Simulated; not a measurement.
**Geometry relaxation, with input and output: CaAl13ZnCuSi4 (part 1 of 3)**

System: CaAl13ZnCuSi4 (P1, 20 atoms in the cell).
Method: DFT PBE, scalar-relativistic, plane waves, PAW, no spin polarisation.

The structure was built on a prototype by a generator; it need not be a known phase. It belongs to a series of runs on one base structure; here: elements placed on the bcc lattice at random, relaxed further on a centred mesh. Figures and captions count atoms from 1; the log counts them from 0 in places.

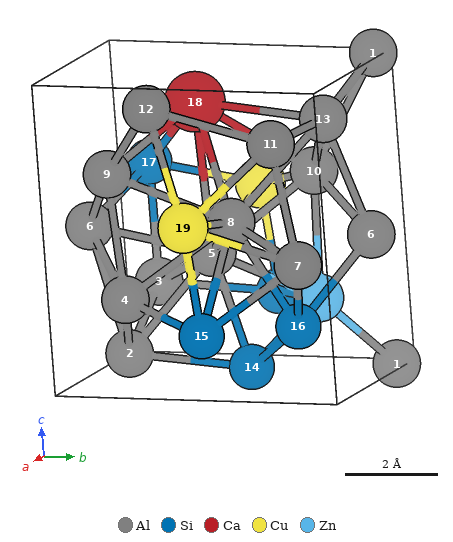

Fig. 1: The input geometry (ball-and-stick view of the cell of the calculation, seen slightly off an axis; atoms are numbered from 1 in the order of the input). An atom can appear more than once, as a periodic image.

## Key numbers

| quantity | value |
| --- | --- |
| outcome | converged |
| space group (tolerance 0.01 Å) | P1 (1) |
| electrons treated | 96 |
| free energy | −21290.4200 eV |
| Fermi energy | 8.158 eV |
| gap on the k-point mesh | none (metallic) |
| pressure | 0.01 GPa |
| final volume | 346.54 Å³ |
| largest force (length of the vector) at the end | 0.024 eV/Å |
| final cell | a = 7.701 Å, b = 6.402 Å, c = 7.387 Å, α = 87.51°, β = 73.51°, γ = 82.97° |
| hardware | 4 threads of Intel Xeon (Granite Rapids), 32 GiB of memory available, shared host |
| wall time | 52 s (CPU time 3.3 min) |
| peak memory | 1.1 GiB |

## Input file
```yaml
crystal:
  lattice:
    - [-4.6191313131, 5.7558882286, -1.6956590212]
    - [-4.3425518297, -1.9175383572, 4.2605117703]
    - [1.7197192957, 5.7509586106, 4.5321616357]
  atoms:
    - { symbol: Al, position: [0.0503155851, 0.9505377465, 0.9924167642] }
    - { symbol: Al, position: [0.5594933233, 0.1493516434, 0.0773812058] }
    - { symbol: Al, position: [0.17663657, 0.1634272144, 0.2538881837] }
    - { symbol: Al, position: [0.7820760018, 0.2129739248, 0.2846222032] }
    - { symbol: Al, position: [0.3977645941, 0.4242517119, 0.3855258585] }
    - { symbol: Al, position: [0.4696684963, 0.0152729155, 0.4711714982] }
    - { symbol: Al, position: [0.9288860052, 0.8778966404, 0.4341284879] }
    - { symbol: Al, position: [0.6632239293, 0.5760286603, 0.5267817078] }
    - { symbol: Al, position: [0.7116714687, 0.1609124233, 0.6762460525] }
    - { symbol: Al, position: [0.2071898085, 0.7534277899, 0.6312032335] }
    - { symbol: Al, position: [0.8230585054, 0.7832071133, 0.805797496] }
    - { symbol: Al, position: [0.876213497, 0.3657383236, 0.9156705369] }
    - { symbol: Al, position: [0.4450150863, 0.8680813708, 0.8354255034] }
    - { symbol: Si, position: [0.5587407755, 0.5804405175, 0.045761839] }
    - { symbol: Si, position: [0.9803101402, 0.5313362739, 0.2044675886] }
    - { symbol: Si, position: [0.7186238947, 0.8027796583, 0.2053456604] }
    - { symbol: Si, position: [0.0921534378, 0.1368470114, 0.6264931879] }
    - { symbol: Ca, position: [0.3056212354, 0.3764279238, 0.8568621428] }
    - { symbol: Cu, position: [0.9981158068, 0.4990649363, 0.5537948315] }
    - { symbol: Zn, position: [0.2613953481, 0.7552799984, 0.2293852791] }
  symmetry: { detect: false }
basis:
  ecutwfc: 420
kpoints:
  mp_grid: { grid: [3, 3, 3] }
hamiltonian:
  xc: pbe
scf:
  occupations: { method: gaussian, width: 0.1 }
  lower_state_search: "off"
output:
  forces: true
  stress: true
  eigenvalues: true
relax:
  adjacent_minimum: "off"
  f_tol: 0.04
  max_steps: 25
  cell: { stress_tol: 0.3 }
```

Launched with:
```bash
dft run input.yaml --threads 4 --pin off --max-ram 9216MiB --backend cpu --events-out ev --progress --plain --runs-dir out
```

## Log
```
Engine: dft, x86_64-unknown-linux-gnu
Pseudopotentials: kind: paw
Pseudopotential: Al, paw, valence charge 3, recommended cutoff 420 eV (normal), Al.paw
Pseudopotential: Si, paw, valence charge 4, recommended cutoff 420 eV (normal), Si.paw
Pseudopotential: Ca, paw, valence charge 10, recommended cutoff 420 eV (normal), Ca.paw
Pseudopotential: Cu, paw, valence charge 19, recommended cutoff 420 eV (normal), Cu.paw
Pseudopotential: Zn, paw, valence charge 12, recommended cutoff 420 eV (normal), Zn.paw
Functional definition: PBE
  parameter kappa = 0.804
  parameter beta = 0.06672455060314922
  exchange = pbe_x(kappa = kappa, mu = beta*pi^2/3)
  correlation = pbe_c(beta = beta)
Crystal: 20 atoms, lattice volume = 345.532 Å³
Basis set: ecut = 420 eV, 6763 PW (Γ), exchange–correlation on 108×90×108 points (8 copies of the dense FFT grid, shifted against one another)
Bands: 68, of which v1, the nominal top of the filled ones, is band 48 counted from 1 (47 counted from 0)
Symmetry: 1 space group operations
k-points: 14 of 27 (time reversal used)
Non-local potential: Al, projectors of the file, l = 0: 2, l = 1: 2, l = 2: 1
Non-local potential: Si, projectors of the file, l = 0: 2, l = 1: 2, l = 2: 2
Non-local potential: Ca, projectors of the file, l = 0: 3, l = 1: 2, l = 2: 2
Non-local potential: Cu, projectors of the file, l = 0: 3, l = 1: 2, l = 2: 3, l = 3: 1
Non-local potential: Zn, projectors of the file, l = 0: 2, l = 1: 2, l = 2: 3, l = 3: 1
PAW form: soft (Blöchl's): semilocal exchange-correlation on the pseudo side does not see the compensation charge
PAW one-centre angular grid: Al, 110 points (default); XC on 64 Gauss nodes
PAW one-centre angular grid: Si, 110 points (default); XC on 64 Gauss nodes
PAW one-centre angular grid: Ca, 110 points (default); XC on 64 Gauss nodes
PAW one-centre angular grid: Cu, 590 points (default); XC on 64 Gauss nodes
PAW one-centre angular grid: Zn, 590 points (default); XC on 64 Gauss nodes
Initial density: superposition of atomic densities (neutral atoms: chi_scale 0, normalization atom), corrected by the library's trained network
Initial wavefunctions: pseudopotential atomic-orbital guess
Functional: x = pbe(κ = 0.804, μ = 0.2195149727645171), c = pbe(β = 0.06672455060314922)
SCF iter   1: F=—  HF=-21290.033424 eV  |F-HF|=—  |Δ(HF+E_count)|=         —  Δρ=2.43e-3  dr2=4.35e-2  ethr=1.77e-3  ⟨swp⟩=8.8  Hψ=4787  notcnv=0  defer=11
preconditioner: auto → Kerker (q_TF=auto, 2.204 Å⁻¹)  [metal: Δε(μ)=0.023 eV  Ē_g=6.949 eV  σ=0.100 eV  W_gap=0.13  n_scr=68 (ndim 8)  ℏωp=17.9 eV  f_vac=0.000  D(μ)=11.80/eV (n_scr^D=86)]
SCF iter   2: F=—  HF=-21290.033052 eV  |F-HF|=—  |Δ(HF+E_count)|=   3.72e-4  Δρ=1.43e-3  dr2=1.41e-2  ethr=4.53e-5  ⟨swp⟩=1.8  Hψ=1219  notcnv=0  defer=12
SCF iter   3: F=—  HF=-21290.030824 eV  |F-HF|=—  |Δ(HF+E_count)|=   2.23e-3  Δρ=1.03e-3  dr2=2.69e-3  ethr=1.47e-5  ⟨swp⟩=2.0  Hψ=1130  notcnv=0  defer=12
SCF iter   4: F=—  HF=-21290.030262 eV  |F-HF|=—  |Δ(HF+E_count)|=   5.62e-4  Δρ=1.70e-4  dr2=1.43e-4  ethr=2.80e-6  ⟨swp⟩=2.0  Hψ=1378  notcnv=0  defer=12
SCF iter   5: F=—  HF=-21290.030237 eV  |F-HF|=—  |Δ(HF+E_count)|=   2.49e-5  Δρ=7.61e-5  dr2=3.42e-5  ethr=1.49e-7  ⟨swp⟩=2.0  Hψ=1190  notcnv=0  defer=12
SCF iter   6: F=—  HF=-21290.030223 eV  |F-HF|=—  |Δ(HF+E_count)|=   1.43e-5  Δρ=4.99e-5  dr2=5.11e-6  ethr=3.56e-8  ⟨swp⟩=2.0  Hψ=1293  notcnv=0  defer=12
SCF iter   7: F=—  HF=-21290.030220 eV  |F-HF|=—  |Δ(HF+E_count)|=   2.68e-6  Δρ=1.03e-5  dr2=3.95e-7  ethr=5.33e-9  ⟨swp⟩=2.0  Hψ=1143  notcnv=0  defer=12
SCF iter   8: F=-21290.030220 eV  HF=-21290.030220 eV  |F-HF|=9.60e-9  |Δ(HF+E_count)|=   5.07e-8  Δρ=2.05e-6  dr2=2.16e-8  ethr=1.04e-10  ⟨swp⟩=10.8  Hψ=4425  notcnv=0
SCF 1 converged in 8 iterations: F = -21290.030220 eV  dr2 = 2.16e-8
  greatest PAW one-centre occupation: 1.000 electrons in one spin orbital (limit 2), on the Cu atom at site 18 (counted from 0), in its partial waves of l = 0
relax step   1: F+E_penalty+E_count = -21290.03022005 eV  Δ(F+E_penalty+E_count) = +0.000e0 eV  max|allowed force component| = 2.257e-1 eV/Å  Δτ_max = 0.0000 Å  P = +0.291 GPa  Ω = 345.532 Å³  (8 SCF iters, dr2 threshold 1.00e-7 eV, accepted)
Crystal: 20 atoms, lattice volume = 345.601 Å³
Basis set: ecut = 420 eV, 6771 PW (Γ), exchange–correlation on 108×90×108 points (8 copies of the dense FFT grid, shifted against one another)
Initial density: handed on by an earlier stage of this run
Initial wavefunctions: those handed on with the density
iter 1 solved again at ethr=1.16e-4 eV; its pass at ethr=3.10e-3 eV (dr2=1.11e-1 eV) is discarded
SCF iter   1: F=—  HF=-21290.276520 eV  |F-HF|=—  |Δ(HF+E_count)|=         —  Δρ=4.01e-3  dr2=1.14e-1  ethr=1.16e-4  ⟨swp⟩=2.3  Hψ=5176  notcnv=0
preconditioner: auto → Kerker (q_TF=auto, 2.204 Å⁻¹)  [metal: Δε(μ)=0.024 eV  Ē_g=6.944 eV  σ=0.100 eV  W_gap=0.13  n_scr=66 (ndim 8)  ℏωp=17.9 eV  f_vac=0.000  D(μ)=8.85/eV (n_scr^D=56)]
SCF iter   2: F=—  HF=-21290.257997 eV  |F-HF|=—  |Δ(HF+E_count)|=   1.85e-2  Δρ=2.24e-3  dr2=4.08e-2  ethr=1.16e-4  ⟨swp⟩=1.0  Hψ=952  notcnv=0
SCF iter   3: F=—  HF=-21290.249604 eV  |F-HF|=—  |Δ(HF+E_count)|=   8.39e-3  Δρ=1.37e-3  dr2=4.30e-3  ethr=4.25e-5  ⟨swp⟩=2.0  Hψ=1238  notcnv=0
SCF iter   4: F=—  HF=-21290.248652 eV  |F-HF|=—  |Δ(HF+E_count)|=   9.53e-4  Δρ=2.75e-4  dr2=2.46e-4  ethr=4.47e-6  ⟨swp⟩=2.0  Hψ=1511  notcnv=0
SCF iter   5: F=—  HF=-21290.248568 eV  |F-HF|=—  |Δ(HF+E_count)|=   8.38e-5  Δρ=1.10e-4  dr2=3.23e-5  ethr=2.56e-7  ⟨swp⟩=2.6  Hψ=1683  notcnv=0
SCF iter   6: F=—  HF=-21290.248560 eV  |F-HF|=—  |Δ(HF+E_count)|=   8.43e-6  Δρ=4.72e-5  dr2=6.24e-6  ethr=3.37e-8  ⟨swp⟩=2.3  Hψ=1571  notcnv=0
SCF iter   7: F=-21290.248557 eV  HF=-21290.248557 eV  |F-HF|=1.33e-7  |Δ(HF+E_count)|=   2.33e-6  Δρ=1.23e-5  dr2=7.24e-7  ethr=2.08e-9  ⟨swp⟩=9.5  Hψ=5261  notcnv=0
SCF 2 converged in 7 iterations: F = -21290.248557 eV  dr2 = 7.24e-7
relax step   2: F+E_penalty+E_count = -21290.24855719 eV  Δ(F+E_penalty+E_count) = -2.183e-1 eV  max|allowed force component| = 1.801e-1 eV/Å  Δτ_max = 0.0660 Å  P = +0.038 GPa  Ω = 345.601 Å³  energy of the carried Pulay correction = -2.210e-5 eV  (7 SCF iters, dr2 threshold 2.00e-6 eV, accepted)
Crystal: 20 atoms, lattice volume = 344.290 Å³
Basis set: ecut = 420 eV, 6737 PW (Γ), exchange–correlation on 108×90×108 points (8 copies of the dense FFT grid, shifted against one another)
iter 1 solved again at ethr=2.78e-4 eV; its pass at ethr=3.10e-3 eV (dr2=2.67e-1 eV) is discarded
SCF iter   1: F=—  HF=-21290.373403 eV  |F-HF|=—  |Δ(HF+E_count)|=         —  Δρ=8.03e-3  dr2=2.70e-1  ethr=2.78e-4  ⟨swp⟩=2.4  Hψ=6653  notcnv=0
preconditioner: auto → Kerker (q_TF=auto, 2.205 Å⁻¹)  [metal: Δε(μ)=0.098 eV  Ē_g=6.959 eV  σ=0.100 eV  W_gap=0.49  n_scr=66 (ndim 8)  ℏωp=17.9 eV  f_vac=0.000  D(μ)=5.94/eV (n_scr^D=34)]
SCF iter   2: F=—  HF=-21290.323513 eV  |F-HF|=—  |Δ(HF+E_count)|=   4.99e-2  Δρ=3.79e-3  dr2=7.54e-2  ethr=2.78e-4  ⟨swp⟩=2.3  Hψ=1456  notcnv=0
SCF iter   3: F=—  HF=-21290.308592 eV  |F-HF|=—  |Δ(HF+E_count)|=   1.49e-2  Δρ=3.16e-3  dr2=2.52e-2  ethr=7.85e-5  ⟨swp⟩=2.0  Hψ=1609  notcnv=0
SCF iter   4: F=—  HF=-21290.302765 eV  |F-HF|=—  |Δ(HF+E_count)|=   5.83e-3  Δρ=4.03e-4  dr2=5.66e-4  ethr=2.63e-5  ⟨swp⟩=2.0  Hψ=1500  notcnv=0
SCF iter   5: F=—  HF=-21290.302786 eV  |F-HF|=—  |Δ(HF+E_count)|=   2.15e-5  Δρ=2.54e-4  dr2=1.43e-4  ethr=5.89e-7  ⟨swp⟩=2.1  Hψ=1730  notcnv=0
SCF iter   6: F=—  HF=-21290.302753 eV  |F-HF|=—  |Δ(HF+E_count)|=   3.37e-5  Δρ=7.44e-5  dr2=1.47e-5  ethr=1.49e-7  ⟨swp⟩=3.2  Hψ=1475  notcnv=0
SCF iter   7: F=-21290.302745 eV  HF=-21290.302746 eV  |F-HF|=3.67e-7  |Δ(HF+E_count)|=   6.94e-6  Δρ=2.06e-5  dr2=1.83e-6  ethr=2.08e-9  ⟨swp⟩=11.9  Hψ=7128  notcnv=0
SCF 3 converged in 7 iterations: F = -21290.302745 eV  dr2 = 1.83e-6
relax step   3: F+E_penalty+E_count = -21290.30274540 eV  Δ(F+E_penalty+E_count) = -5.419e-2 eV  max|allowed force component| = 2.316e-1 eV/Å  Δτ_max = 0.1192 Å  P = +0.510 GPa  Ω = 344.290 Å³  energy of the carried Pulay correction = +3.995e-4 eV  (7 SCF iters, dr2 threshold 2.00e-6 eV, accepted)
Crystal: 20 atoms, lattice volume = 347.843 Å³
Basis set: ecut = 420 eV, 6807 PW (Γ), exchange–correlation on 108×90×108 points (8 copies of the dense FFT grid, shifted against one another)
iter 1 solved again at ethr=5.59e-5 eV; its pass at ethr=3.10e-3 eV (dr2=5.37e-2 eV) is discarded
SCF iter   1: F=—  HF=-21290.385973 eV  |F-HF|=—  |Δ(HF+E_count)|=         —  Δρ=3.30e-3  dr2=5.48e-2  ethr=5.59e-5  ⟨swp⟩=3.2  Hψ=5632  notcnv=0  defer=1
preconditioner: auto → Kerker (q_TF=auto, 2.201 Å⁻¹)  [metal: Δε(μ)=0.076 eV  Ē_g=6.970 eV  σ=0.100 eV  W_gap=0.39  n_scr=66 (ndim 8)  ℏωp=17.8 eV  f_vac=0.000  D(μ)=6.36/eV (n_scr^D=34)]
SCF iter   2: F=—  HF=-21290.378336 eV  |F-HF|=—  |Δ(HF+E_count)|=   7.64e-3  Δρ=1.36e-3  dr2=1.37e-2  ethr=5.59e-5  ⟨swp⟩=1.9  Hψ=1006  notcnv=0
SCF iter   3: F=—  HF=-21290.375802 eV  |F-HF|=—  |Δ(HF+E_count)|=   2.53e-3  Δρ=1.11e-3  dr2=4.39e-3  ethr=1.42e-5  ⟨swp⟩=2.2  Hψ=1477  notcnv=0
SCF iter   4: F=—  HF=-21290.374958 eV  |F-HF|=—  |Δ(HF+E_count)|=   8.44e-4  Δρ=2.25e-4  dr2=1.27e-4  ethr=4.58e-6  ⟨swp⟩=2.0  Hψ=1379  notcnv=0
SCF iter   5: F=—  HF=-21290.374946 eV  |F-HF|=—  |Δ(HF+E_count)|=   1.17e-5  Δρ=1.71e-4  dr2=6.54e-5  ethr=1.32e-7  ⟨swp⟩=3.1  Hψ=1625  notcnv=0
SCF iter   6: F=—  HF=-21290.374915 eV  |F-HF|=—  |Δ(HF+E_count)|=   3.07e-5  Δρ=3.51e-5  dr2=3.63e-6  ethr=6.81e-8  ⟨swp⟩=3.4  Hψ=1628  notcnv=0
SCF iter   7: F=-21290.374916 eV  HF=-21290.374916 eV  |F-HF|=3.80e-8  |Δ(HF+E_count)|=   7.89e-7  Δρ=1.12e-5  dr2=5.14e-7  ethr=2.08e-9  ⟨swp⟩=11.0  Hψ=5843  notcnv=0
SCF 4 converged in 7 iterations: F = -21290.374916 eV  dr2 = 5.14e-7
relax step   4: F+E_penalty+E_count = -21290.37491617 eV  Δ(F+E_penalty+E_count) = -7.217e-2 eV  max|allowed force component| = 7.091e-2 eV/Å  Δτ_max = 0.0443 Å  P = -0.350 GPa  Ω = 347.843 Å³  energy of the carried Pulay correction = -7.400e-4 eV  (7 SCF iters, dr2 threshold 2.00e-6 eV, accepted)
Crystal: 20 atoms, lattice volume = 346.434 Å³
iter 1 solved again at ethr=9.88e-6 eV; its pass at ethr=3.10e-3 eV (dr2=9.48e-3 eV) is discarded
SCF iter   1: F=—  HF=-21290.395471 eV  |F-HF|=—  |Δ(HF+E_count)|=         —  Δρ=1.63e-3  dr2=9.47e-3  ethr=9.88e-6  ⟨swp⟩=3.3  Hψ=5597  notcnv=0  defer=1
preconditioner: auto → Kerker (q_TF=auto, 2.203 Å⁻¹)  [metal: Δε(μ)=0.063 eV  Ē_g=6.955 eV  σ=0.100 eV  W_gap=0.33  n_scr=66 (ndim 8)  ℏωp=17.8 eV  f_vac=0.000  D(μ)=6.52/eV (n_scr^D=34)]
SCF iter   2: F=—  HF=-21290.393534 eV  |F-HF|=—  |Δ(HF+E_count)|=   1.94e-3  Δρ=8.73e-4  dr2=3.13e-3  ethr=9.86e-6  ⟨swp⟩=1.0  Hψ=963  notcnv=0
SCF iter   3: F=—  HF=-21290.392930 eV  |F-HF|=—  |Δ(HF+E_count)|=   6.04e-4  Δρ=3.43e-4  dr2=2.86e-4  ethr=3.26e-6  ⟨swp⟩=2.0  Hψ=1599  notcnv=0
SCF iter   4: F=—  HF=-21290.392748 eV  |F-HF|=—  |Δ(HF+E_count)|=   1.81e-4  Δρ=1.41e-4  dr2=5.11e-5  ethr=2.98e-7  ⟨swp⟩=2.0  Hψ=1498  notcnv=0
SCF iter   5: F=—  HF=-21290.392742 eV  |F-HF|=—  |Δ(HF+E_count)|=   6.78e-6  Δρ=6.14e-5  dr2=9.11e-6  ethr=5.33e-8  ⟨swp⟩=2.2  Hψ=1548  notcnv=0
SCF iter   6: F=—  HF=-21290.392738 eV  |F-HF|=—  |Δ(HF+E_count)|=   3.21e-6  Δρ=3.40e-5  dr2=2.99e-6  ethr=9.49e-9  ⟨swp⟩=2.9  Hψ=1524  notcnv=0
SCF iter   7: F=-21290.392738 eV  HF=-21290.392738 eV  |F-HF|=3.38e-9  |Δ(HF+E_count)|=   5.34e-7  Δρ=5.47e-6  dr2=9.11e-8  ethr=9.48e-10  ⟨swp⟩=6.6  Hψ=5628  notcnv=0
SCF 5 converged in 7 iterations: F = -21290.392738 eV  dr2 = 9.11e-8
relax step   5: F+E_penalty+E_count = -21290.39273795 eV  Δ(F+E_penalty+E_count) = -1.782e-2 eV  max|allowed force component| = 5.765e-2 eV/Å  Δτ_max = 0.0296 Å  P = -0.059 GPa  Ω = 346.434 Å³  energy of the carried Pulay correction = -2.894e-4 eV  (7 SCF iters, dr2 threshold 9.10e-7 eV, accepted)
Crystal: 20 atoms, lattice volume = 346.775 Å³
Basis set: ecut = 420 eV, 6775 PW (Γ), exchange–correlation on 108×90×108 points (8 copies of the dense FFT grid, shifted against one another)
iter 1 solved again at ethr=6.12e-5 eV; its pass at ethr=3.10e-3 eV (dr2=5.87e-2 eV) is discarded
SCF iter   1: F=—  HF=-21290.426023 eV  |F-HF|=—  |Δ(HF+E_count)|=         —  Δρ=4.50e-3  dr2=5.80e-2  ethr=6.12e-5  ⟨swp⟩=3.1  Hψ=6058  notcnv=0
preconditioner: auto → Kerker (q_TF=auto, 2.203 Å⁻¹)  [metal: Δε(μ)=0.042 eV  Ē_g=6.954 eV  σ=0.100 eV  W_gap=0.23  n_scr=66 (ndim 8)  ℏωp=17.8 eV  f_vac=0.000  D(μ)=6.47/eV (n_scr^D=34)]
SCF iter   2: F=—  HF=-21290.411153 eV  |F-HF|=—  |Δ(HF+E_count)|=   1.49e-2  Δρ=2.50e-3  dr2=2.04e-2  ethr=6.04e-5  ⟨swp⟩=1.1  Hψ=954  notcnv=0
SCF iter   3: F=—  HF=-21290.406551 eV  |F-HF|=—  |Δ(HF+E_count)|=   4.60e-3  Δρ=6.64e-4  dr2=1.16e-3  ethr=2.13e-5  ⟨swp⟩=2.0  Hψ=1609  notcnv=0
SCF iter   4: F=—  HF=-21290.406226 eV  |F-HF|=—  |Δ(HF+E_count)|=   3.25e-4  Δρ=3.21e-4  dr2=3.16e-4  ethr=1.21e-6  ⟨swp⟩=2.0  Hψ=1512  notcnv=0
SCF iter   5: F=—  HF=-21290.406173 eV  |F-HF|=—  |Δ(HF+E_count)|=   5.32e-5  Δρ=1.57e-4  dr2=7.42e-5  ethr=3.29e-7  ⟨swp⟩=2.0  Hψ=1581  notcnv=0
SCF iter   6: F=—  HF=-21290.405985 eV  |F-HF|=—  |Δ(HF+E_count)|=   1.88e-4  Δρ=7.63e-5  dr2=1.79e-5  ethr=7.72e-8  ⟨swp⟩=2.0  Hψ=1234  notcnv=0
SCF iter   7: F=—  HF=-21290.405980 eV  |F-HF|=—  |Δ(HF+E_count)|=   4.53e-6  Δρ=2.04e-5  dr2=1.52e-6  ethr=1.87e-8  ⟨swp⟩=2.1  Hψ=1350  notcnv=0
SCF iter   8: F=-21290.405980 eV  HF=-21290.405980 eV  |F-HF|=3.34e-8  |Δ(HF+E_count)|=   2.70e-7  Δρ=3.61e-6  dr2=4.48e-8  ethr=2.16e-10  ⟨swp⟩=7.6  Hψ=5946  notcnv=0
SCF 6 converged in 8 iterations: F = -21290.405980 eV  dr2 = 4.48e-8
```
